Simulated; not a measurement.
# SC-NEVPT2(2,2)/cc-pV(D+d)Z (density fitting with def2-universal-jkfit, 1 point charge) run of CH6GeOS (SMILES C[O][GeH2][SH])

Aim: the vertical ionisation energy of CH6GeOS at SC-NEVPT2(2,2)/cc-pV(D+d)Z (density fitting with def2-universal-jkfit, 1 point charge), from 2 runs. 

The calculation is run with an electronic-structure code.

## Step 1: The molecule

CH6GeOS has 10 atoms, charge 0, and is taken as a singlet. As SMILES, `C[O][GeH2][SH]`. Geometry: relaxed at PBE0-D4/def2-TZVP.

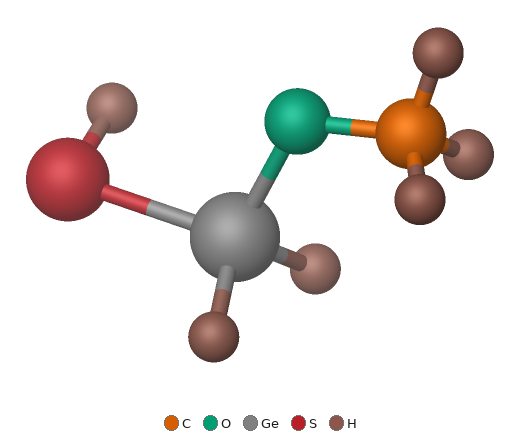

Viewed from a chosen angle; carbon orange, oxygen teal, germanium grey, sulfur red, hydrogen brown.

## Step 2: The energy at SC-NEVPT2(2,2)/cc-pV(D+d)Z (density fitting with def2-universal-jkfit, 1 point charge)

in.yaml reads:

```yaml
crystal:
  periodic: [false, false, false]
  atoms:
    - {symbol: C, position_ang: [0.438000, 1.561300, 0.498600]}
    - {symbol: O, position_ang: [0.770600, 0.213100, 0.267000]}
    - {symbol: Ge, position_ang: [-0.403100, -0.782800, -0.624000]}
    - {symbol: S, position_ang: [0.327700, -2.859100, -0.570300]}
    - {symbol: H, position_ang: [0.394700, 2.143000, -0.431700]}
    - {symbol: H, position_ang: [-0.524500, 1.670800, 1.017100]}
    - {symbol: H, position_ang: [1.214400, 1.995000, 1.132800]}
    - {symbol: H, position_ang: [-1.768700, -0.626700, 0.073300]}
    - {symbol: H, position_ang: [-0.448500, -0.358100, -2.101700]}
    - {symbol: H, position_ang: [0.082500, -3.007500, 0.741900]}
basis:
  gaussian:
    orbitals: cc-pV_D+d_Z.json
    fitting: {mean_field: def2-universal-jkfit}
    point_charges: [{charge: 0.5, position_ang: [-2.5239, 2.1352, -7.1439]}]
correlation:
  method: sc_nevpt2
  active_space: {window: {electrons: 2, orbitals: 2}, fixed_orbitals: true}
```

The basis set cc-pV(D+d)Z is read from a file made from the Basis Set Exchange's data (not shown).

Command:

```sh
dft run in.yaml --threads 1 --pin off --max-ram 2610MiB --events-out events.jsonl --progress --plain --runs-dir runs
```

The log of the run:

```text
Warning: RAYON_NUM_THREADS=1 ignored (pool sized by the plan → 1); use --threads N
Functional definition: HF
  name "HF"
  exchange = exact_x
  correlation = 0
654 factors; integrals over basis functions are off by at most 1.1e0 eV
mean field evaluation 1: about -70451.2130 eV, gradient 3.1e1 eV
mean field evaluation 2: about -70452.9981 eV, gradient 1.9e1 eV
mean field evaluation 4: about -70453.6841 eV, gradient 8.0e-1 eV
mean field -70453.68731937 eV, -2589.1252537625 hartree, gradient 2.0e-6 eV, S^2 0.000000; 0 other end points of the search recorded, 0 dependent functions left out
reference -70453.68731937 eV, -2589.1252537625 hartree; 34, 34 occupied and 74, 74 virtual orbitals, 654 factors
state -70453.69089670 eV, -2589.1253852269 hartree
state -70453.69089670 eV, -2589.1253852269 hartree; corrected -70469.49406742 eV, -2589.7061410389 hartree
Total energy: -70469.49406742 eV, -2589.7061410389 hartree
```

Run time: 4.8 s. Hardware: 1 thread of Intel Xeon at 2.50GHz (Skylake/Cascade Lake), shared host.

## Step 3: The doublet cation at the same level

Edit in.yaml of step 2 so:

```diff
@@ -18,4 +18,8 @@
     point_charges: [{charge: 0.5, position_ang: [-2.5239, 2.1352, -7.1439]}]
+total_charge: 1
+magnetization:
+  spin_polarized: false
+  initial_magnetization: 1
 correlation:
   method: sc_nevpt2
-  active_space: {window: {electrons: 2, orbitals: 2}, fixed_orbitals: true}
+  active_space: {window: {electrons: 1, orbitals: 2}, fixed_orbitals: true}
```

The basis set cc-pV(D+d)Z is read from a file made from the Basis Set Exchange's data (not shown).

Command:

```sh
dft run in.yaml --threads 1 --pin off --max-ram 2610MiB --events-out events.jsonl --progress --plain --runs-dir runs
```

The log of the run:

```text
Warning: RAYON_NUM_THREADS=1 ignored (pool sized by the plan → 1); use --threads N
[... 4 set-up lines as earlier in the session ...]
654 factors; integrals over basis functions are off by at most 1.1e0 eV
mean field evaluation 1: about -70437.8711 eV, gradient 4.9e1 eV
mean field evaluation 2: about -70432.0587 eV, gradient 6.8e1 eV
mean field evaluation 4: about -70443.5625 eV, gradient 1.0e1 eV
mean field evaluation 8: about -70443.8499 eV, gradient 6.8e-3 eV
mean field evaluation 16: about -70442.6897 eV, gradient 3.5e0 eV
mean field -70443.84986522 eV, -2588.7637339904 hartree, gradient 2.6e-6 eV, S^2 0.750000; 4 other end points of the search recorded, 0 dependent functions left out
reference -70443.84986522 eV, -2588.7637339904 hartree; 34, 33 occupied and 74, 75 virtual orbitals, 654 factors
state -70443.84986522 eV, -2588.7637339904 hartree
state -70443.84986522 eV, -2588.7637339904 hartree; corrected -70459.01600193 eV, -2589.3210792345 hartree
Total energy: -70459.01600193 eV, -2589.3210792345 hartree
```

Run time: 27 s. Hardware: 1 thread of Intel Xeon at 2.50GHz (Skylake/Cascade Lake), shared host.

## Step 4: Outcome

At SC-NEVPT2(2,2)/cc-pV(D+d)Z (density fitting with def2-universal-jkfit, 1 point charge):

| quantity | value |
| --- | --- |
| singlet CH6GeOS: total energy | -2589.70614 Eh |
| doublet cation: total energy | -2589.32108 Eh |
| vertical ionisation energy (to the doublet cation) | 10.478 eV |

Removing an electron at fixed nuclei costs 10.48 eV (1011 kJ/mol).
